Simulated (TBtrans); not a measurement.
# Transmission: three Ge atoms in a Mo chain

The transmission of three Ge atoms in a Mo chain, at zero bias (PBE in SIESTA and TBtrans, SZP basis). The grey steps count the channels that the perfect lead has open at each energy, the most that could pass. Both spins are treated alike.

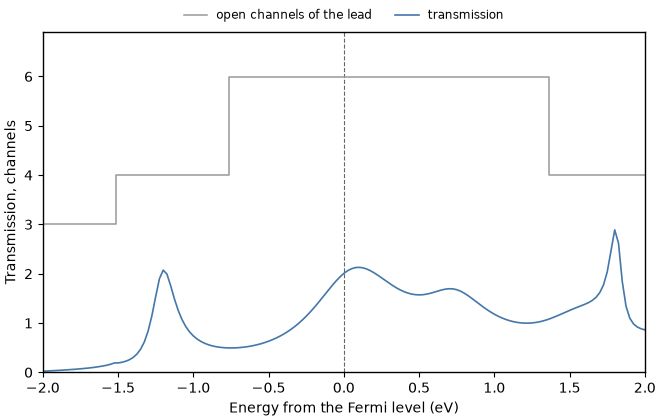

At the Fermi level the lead offers six channels for each spin, of which 2.00 get through. That makes a conductance of 2.00 G₀ (G₀ = 2e²/h). The leads are straight, evenly spaced chains, which a free chain of such atoms needn't be.

Unless a measurement is named, the values are calculated.

Run time: 1.4 s on 4 MPI ranks of Arm Neoverse V1, shared host (TBtrans, transmission, PBE, GeMo4, 15 atoms, k-mesh 1×1×2, basis SZP, transverse mesh 1×1). The earlier runs whose files it reads are not counted.
